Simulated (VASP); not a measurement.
# Ag(111), layer by layer

A slab of 7 layers with Ag(111) faces, relaxed. A PBEsol calculation by VASP (a plane-wave cutoff of 320 eV and 12 × 12 × 1 k-points). The curves give the density of states an atom of a layer. Energies come in steps of 0.2 eV.

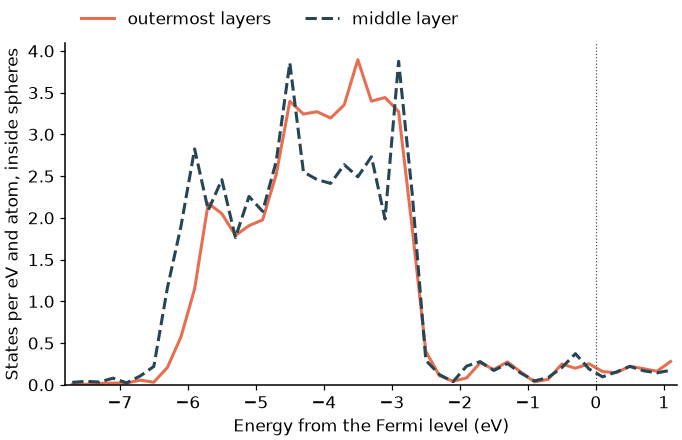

The filled d band is narrower in the outermost layers, with a standard deviation of 0.9 eV against 1.1 eV in the middle. The centre of the filled d band lies 0.2 eV higher in the outermost layers. The run leaves out spin–orbit coupling, which splits some of these bands by up to a few tenths of an eV.

Cost of the run (VASP, SCF, PBEsol, Ag, 7 atoms, k-mesh 12×12×1, cutoff 320 eV): 24 s of wall time on 4 MPI ranks of AMD EPYC 9R14 (Zen 4), shared host.
